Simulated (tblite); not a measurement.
Run report: C$_{2}$H$_{6}$O$_{4}$Si, geometry relaxation

System: C$_{2}$H$_{6}$O$_{4}$Si.
Method: GFN2-xTB geometry optimisation, gas phase (tblite 0.8.0).

It belongs to a series of runs on one base structure; here: H on Si replaced by CH3.

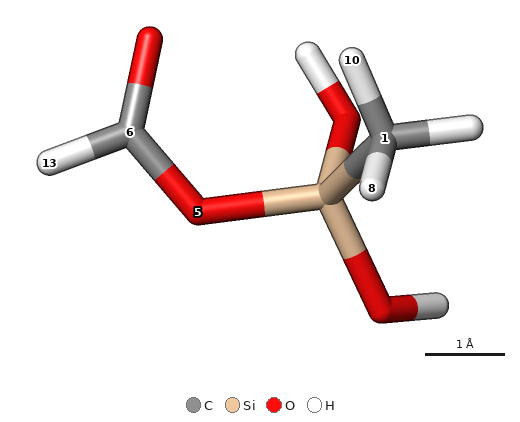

*The starting structure (stick view, seen at an oblique angle; atoms are numbered from 1 in the order of the input).*

Bond lengths as drawn: C–H 1.09 to 1.10 Å, C–O 1.22 to 1.34 Å, C–Si 1.85 Å, H–O 0.97 to 0.98 Å and O–Si 1.66 to 1.67 Å.

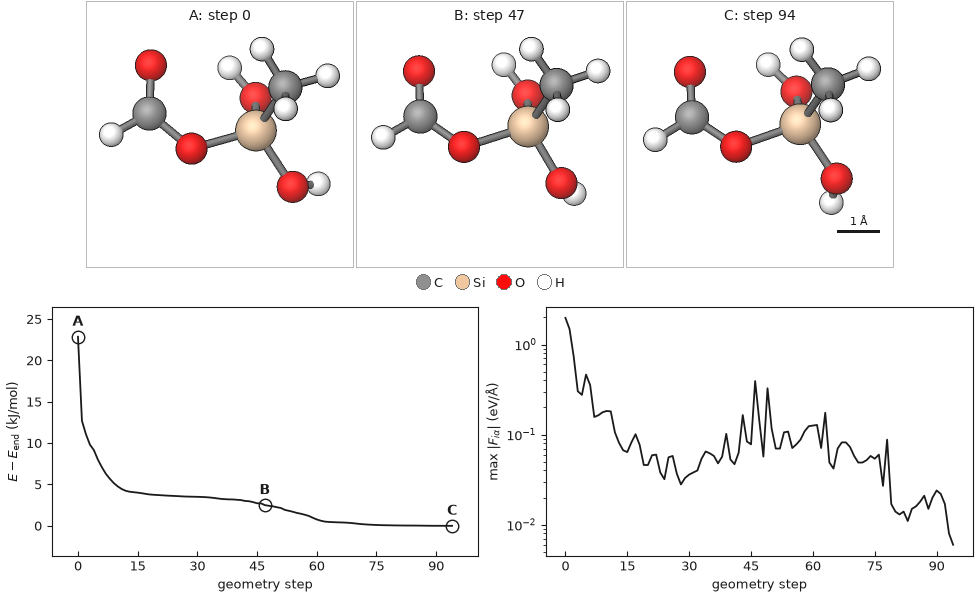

*Frames of the relaxation (ball-and-stick view, seen at a tilt) above the curves, on which the letters mark them (steps are counted from 0).*

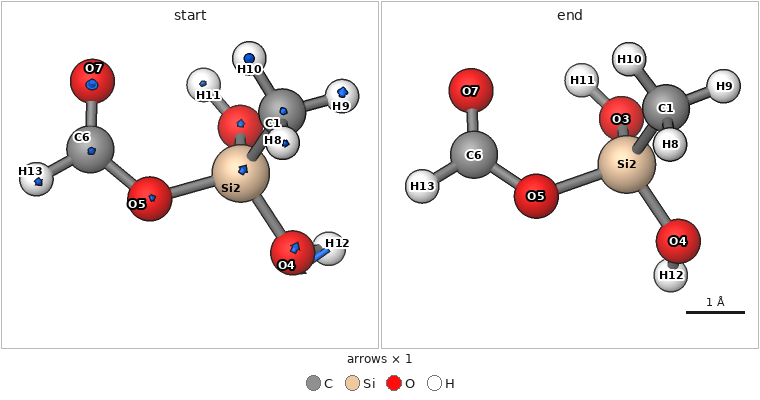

*Before (left) and after (right) the relaxation, at one scale (ball-and-stick view, seen at a tilt). The blue arrows give the displacements, at true length.*

The energy falls by 22.9 kJ/mol in 94 geometry steps. Largest force component: 2 eV/Å at the start, 0.006 eV/Å at the end. H12 moves most after the best rigid fit: 0.80 Å. Largest moves by element: H 0.80 Å, O 0.27 Å, Si 0.19 Å, C 0.14 Å. Distances before and after: Si2–O4 1.657 → 1.609 Å, Si2–O3 1.664 → 1.622 Å, C1–Si2 1.847 → 1.887 Å, Si2–O5 1.666 → 1.704 Å. Among the angles that change: Si2–O4–H12 113.2° → 121.3°, C1–Si2–O3 111.5° → 116.6°, O3–Si2–O4 105.9° → 109.5°. (Atoms are counted from 1 in the order of the input.)

The input and output of the run follow.

**Input file**
```
{"job": {"kind": "relax", "xc": "GFN2-xTB", "basis": "xTB"}, "charge": 0, "multiplicity": 1}
C     -0.817700     1.293500    -0.669400
Si    -0.080300    -0.393400    -0.519600
O     -1.027500    -1.392200     0.415500
O      0.039200    -1.133500    -1.997000
O      1.433000    -0.343000     0.175200
C      1.630900    -0.088600     1.474100
O      0.781400     0.105900     2.325200
H     -0.195000     1.948800    -1.286200
H     -1.813200     1.239600    -1.126200
H     -0.938000     1.770100     0.315800
H     -1.037600    -1.169300     1.359100
H     -0.692700    -1.755500    -2.175400
H      2.713400    -0.082000     1.691200
```

The first line tells a small driver script what to run in tblite; the rest is the geometry in Å.

Launch command:
```bash
OMP_NUM_THREADS=1 python <driver script> task.json out
```

**Log**
```
step      E/eV     max force
  0    -692.97254    2.139
  1    -693.07791    1.971
  2    -693.09471    0.893
  3    -693.10775    0.326
  4    -693.11465    0.302
  5    -693.12651    0.522
  6    -693.13600    0.393
  7    -693.14425    0.203
  8    -693.15053    0.205
  9    -693.15595    0.234
 10    -693.16015    0.185
 11    -693.16340    0.183
 12    -693.16563    0.116
 13    -693.16680    0.089
 14    -693.16740    0.067
 15    -693.16793    0.075
 16    -693.16864    0.090
 17    -693.16950    0.111
 18    -693.17021    0.087
 19    -693.17062    0.048
 20    -693.17092    0.049
 21    -693.17123    0.063
 22    -693.17155    0.064
 23    -693.17181    0.040
 24    -693.17204    0.038
 25    -693.17229    0.061
 26    -693.17258    0.063
 27    -693.17282    0.047
 28    -693.17296    0.029
 29    -693.17305    0.034
 30    -693.17317    0.041
 31    -693.17334    0.046
 32    -693.17359    0.051
 33    -693.17396    0.062
 34    -693.17448    0.065
 35    -693.17515    0.082
 36    -693.17578    0.069
 37    -693.17616    0.054
 38    -693.17641    0.058
 39    -693.17648    0.141
 40    -693.17691    0.056
 41    -693.17732    0.048
 42    -693.17835    0.068
 43    -693.17872    0.210
 44    -693.17982    0.087
 45    -693.18126    0.085
 46    -693.18142    0.434
 47    -693.18362    0.149
 48    -693.18443    0.070
 49    -693.18511    0.361
 50    -693.18624    0.148
 51    -693.18720    0.098
 52    -693.18961    0.071
 53    -693.19070    0.125
 54    -693.19193    0.127
 55    -693.19336    0.089
 56    -693.19436    0.096
 57    -693.19565    0.093
 58    -693.19710    0.132
 59    -693.19946    0.159
 60    -693.20152    0.130
 61    -693.20311    0.132
 62    -693.20421    0.076
 63    -693.20465    0.176
 64    -693.20491    0.056
 65    -693.20513    0.048
 66    -693.20527    0.073
 67    -693.20545    0.084
 68    -693.20573    0.084
 69    -693.20618    0.075
 70    -693.20675    0.063
 71    -693.20727    0.052
 72    -693.20768    0.052
 73    -693.20799    0.054
 74    -693.20825    0.059
 75    -693.20846    0.055
 76    -693.20865    0.061
 77    -693.20879    0.030
 78    -693.20884    0.089
 79    -693.20897    0.021
 80    -693.20903    0.016
 81    -693.20911    0.015
 82    -693.20915    0.015
 83    -693.20918    0.014
 84    -693.20920    0.018
 85    -693.20923    0.019
 86    -693.20928    0.019
 87    -693.20936    0.021
 88    -693.20943    0.016
 89    -693.20947    0.020
 90    -693.20949    0.025
 91    -693.20950    0.023
 92    -693.20952    0.018
 93    -693.20953    0.010
 94    -693.20954    0.007
```

**Trajectory as extended XYZ (Å, eV, eV/Å), 8 of the 95 frames kept, from step=0 to step=94**
```
13
Properties=species:S:1:pos:R:3:forces:R:3 step=0 energy=-692.97254
C    -0.8177    1.2935   -0.6694   -0.4490   1.1930   0.0550
Si   -0.0803   -0.3934   -0.5196   -0.7260  -1.9760  -0.3780
O    -1.0275   -1.3922    0.4155    0.5220   0.6720   0.0320
O     0.0392   -1.1335   -1.9970   -0.6520  -0.1260   0.9600
O     1.4330   -0.3430    0.1752    0.3260   0.3250   1.3040
C     1.6309   -0.0886    1.4741   -0.9880   0.0200   0.1040
O     0.7814    0.1059    2.3252    1.1710  -0.3610  -1.5670
H    -0.1950    1.9488   -1.2862   -0.2460  -0.0780   0.1560
H    -1.8132    1.2396   -1.1262    0.3360   0.0910   0.1100
H    -0.9380    1.7701    0.3158    0.0660  -0.1150  -0.4160
H    -1.0376   -1.1693    1.3591   -0.0450  -0.1940  -0.4920
H    -0.6927   -1.7555   -2.1754    0.8180   0.5440   0.1230
H     2.7134   -0.0820    1.6912   -0.1350   0.0050   0.0080
13
Properties=species:S:1:pos:R:3:forces:R:3 step=13 energy=-693.16680
C    -0.8365    1.3349   -0.6578   -0.0150   0.0140  -0.0020
Si   -0.1438   -0.4202   -0.4748   -0.0280  -0.0010   0.0090
O    -1.0449   -1.3945    0.4635   -0.0370  -0.0040  -0.0240
O     0.0976   -1.1676   -1.8862   -0.0370   0.0080   0.0430
O     1.4292   -0.3345    0.1414   -0.0240   0.0410   0.0240
C     1.6300   -0.1051    1.4078    0.0370  -0.0110  -0.0680
O     0.7744    0.0640    2.2301   -0.0360   0.0060   0.0810
H    -0.2003    1.9598   -1.2791    0.0050  -0.0540   0.0170
H    -1.8186    1.3118   -1.1230    0.0190   0.0120   0.0280
H    -0.9401    1.8312    0.3047    0.0130  -0.0430  -0.0340
H    -1.0852   -1.2231    1.4048    0.0170   0.0320  -0.0400
H    -0.5715   -1.7695   -2.2026    0.0630   0.0070   0.0010
H     2.7054   -0.0866    1.6534    0.0230  -0.0060  -0.0340
13
Properties=species:S:1:pos:R:3:forces:R:3 step=27 energy=-693.17282
C    -0.8470    1.3355   -0.6591    0.0090   0.0050  -0.0020
Si   -0.1715   -0.4225   -0.4738    0.0100   0.0120   0.0120
O    -1.0766   -1.3933    0.4626   -0.0040   0.0040  -0.0090
O     0.1056   -1.1606   -1.8803    0.0090   0.0100  -0.0150
O     1.3966   -0.3130    0.1474   -0.0180  -0.0080   0.0040
C     1.6333   -0.1056    1.4100   -0.0070   0.0150   0.0320
O     0.8063    0.0410    2.2669    0.0120  -0.0270  -0.0370
H    -0.1957    1.9401   -1.2816    0.0200   0.0120  -0.0240
H    -1.8313    1.3440   -1.1154   -0.0200  -0.0210   0.0030
H    -0.9262    1.8295    0.3047   -0.0090   0.0130   0.0240
H    -1.1036   -1.2103    1.4020   -0.0090  -0.0020  -0.0040
H    -0.5119   -1.8032   -2.2163   -0.0050  -0.0160   0.0200
H     2.7177   -0.0811    1.6154    0.0110   0.0030  -0.0040
13
Properties=species:S:1:pos:R:3:forces:R:3 step=40 energy=-693.17691
C    -0.8481    1.3556   -0.6616   -0.0110   0.0350  -0.0070
Si   -0.1777   -0.4036   -0.4751   -0.0400   0.0180  -0.0290
O    -1.1174   -1.3735    0.4281    0.0350  -0.0130   0.0100
O     0.0752   -1.1165   -1.8996   -0.0340   0.0060  -0.0040
O     1.3825   -0.3091    0.1592    0.0100   0.0160   0.0030
C     1.6522   -0.1246    1.4201    0.0180   0.0010  -0.0380
O     0.8523   -0.0562    2.3094   -0.0530   0.0000   0.0180
H    -0.2198    1.9549   -1.3135    0.0050  -0.0220  -0.0010
H    -1.8452    1.3434   -1.0923    0.0160   0.0140   0.0190
H    -0.9065    1.8677    0.2958   -0.0010  -0.0230  -0.0160
H    -1.1670   -1.2090    1.3695    0.0090  -0.0040   0.0050
H    -0.4255   -1.8918   -2.1391    0.0220  -0.0110   0.0160
H     2.7405   -0.0368    1.5813    0.0250  -0.0170   0.0250
13
Properties=species:S:1:pos:R:3:forces:R:3 step=54 energy=-693.19193
C    -0.8533    1.3894   -0.6686   -0.0470   0.0350  -0.0030
Si   -0.2152   -0.3788   -0.4840   -0.0140   0.0240  -0.0220
O    -1.0759   -1.3978    0.4436   -0.0390   0.0780  -0.0140
O    -0.0522   -1.0652   -1.9328   -0.0560  -0.1080   0.0040
O     1.3577   -0.2523    0.1346   -0.0070  -0.0470   0.0150
C     1.6263   -0.1449    1.4046    0.0480  -0.0790  -0.0410
O     0.8275   -0.1325    2.2978   -0.0190   0.0320   0.0020
H    -0.2273    1.9613   -1.3470    0.0100  -0.0290   0.0130
H    -1.8616    1.4092   -1.0663   -0.0370  -0.0230  -0.0150
H    -0.8661    1.9105    0.2851    0.0180  -0.0120   0.0090
H    -1.1494   -1.2156    1.3807    0.0480  -0.0100   0.0020
H    -0.2313   -2.0003   -2.0322    0.0690   0.1070  -0.0050
H     2.7162   -0.0824    1.5668    0.0250   0.0320   0.0570
13
Properties=species:S:1:pos:R:3:forces:R:3 step=67 energy=-693.20545
C    -0.8623    1.4028   -0.6745    0.0020  -0.0100   0.0000
Si   -0.2482   -0.3737   -0.4906   -0.0180   0.0070  -0.0010
O    -1.1147   -1.3481    0.4761    0.0100   0.0050   0.0190
O    -0.1251   -1.0544   -1.9439   -0.0160  -0.0530  -0.0110
O     1.3379   -0.3060    0.1244    0.0250  -0.0060  -0.0160
C     1.6036   -0.1756    1.3917   -0.0150   0.0180   0.0170
O     0.7962   -0.1185    2.2776    0.0240  -0.0170  -0.0020
H    -0.2357    1.9671   -1.3577   -0.0020  -0.0110  -0.0040
H    -1.8761    1.4313   -1.0586    0.0000  -0.0160  -0.0060
H    -0.8554    1.9175    0.2828    0.0010   0.0000  -0.0020
H    -1.0351   -1.2121    1.4222   -0.0310   0.0110  -0.0010
H    -0.0817   -2.0056   -2.0368    0.0190   0.0820   0.0050
H     2.6924   -0.1243    1.5695    0.0010  -0.0100   0.0020
13
Properties=species:S:1:pos:R:3:forces:R:3 step=81 energy=-693.20911
C    -0.8704    1.4020   -0.6796   -0.0030   0.0060  -0.0030
Si   -0.2644   -0.3731   -0.4766    0.0100   0.0020   0.0040
O    -1.1379   -1.3275    0.5020    0.0040   0.0000  -0.0050
O    -0.1592   -1.0415   -1.9361   -0.0030   0.0100   0.0090
O     1.3306   -0.3173    0.1217   -0.0130   0.0020   0.0070
C     1.6138   -0.2002    1.3874    0.0040  -0.0010  -0.0100
O     0.8210   -0.1627    2.2866    0.0050   0.0040   0.0050
H    -0.2491    1.9490   -1.3809   -0.0050   0.0040  -0.0080
H    -1.8876    1.4221   -1.0550    0.0000   0.0030  -0.0020
H    -0.8528    1.9366    0.2662   -0.0040  -0.0030   0.0020
H    -1.0778   -1.1734    1.4467    0.0030  -0.0040  -0.0050
H     0.0242   -1.9718   -2.0482    0.0050  -0.0120   0.0050
H     2.7052   -0.1417    1.5482   -0.0020  -0.0120   0.0010
13
Properties=species:S:1:pos:R:3:forces:R:3 step=94 energy=-693.20954
C    -0.8770    1.4075   -0.6847   -0.0010   0.0000   0.0010
Si   -0.2682   -0.3663   -0.4754   -0.0010   0.0020   0.0010
O    -1.1408   -1.3227    0.5020    0.0020   0.0030   0.0030
O    -0.1607   -1.0428   -1.9312    0.0060   0.0040   0.0010
O     1.3259   -0.3116    0.1228    0.0020  -0.0010  -0.0030
C     1.6171   -0.2087    1.3877    0.0000  -0.0010   0.0000
O     0.8299   -0.1669    2.2915    0.0000   0.0000   0.0020
H    -0.2597    1.9529   -1.3909   -0.0030  -0.0020  -0.0020
H    -1.8959    1.4261   -1.0556    0.0000  -0.0050  -0.0020
H    -0.8561    1.9450    0.2594   -0.0020   0.0020   0.0020
H    -1.0798   -1.1749    1.4474    0.0010   0.0040   0.0000
H     0.0509   -1.9685   -2.0337   -0.0030  -0.0020  -0.0050
H     2.7101   -0.1687    1.5430   -0.0010  -0.0040   0.0020
```

**Results in brief**

| quantity | value |
| --- | --- |
| outcome | converged |
| total energy | −693.2095 eV |
| hardware | 1 CPU thread, shared host |
| wall time | 0.86 s |
| peak memory | 0.18 GiB |

Hardware: one thread of Arm Neoverse N1. The machine was shared with other jobs.
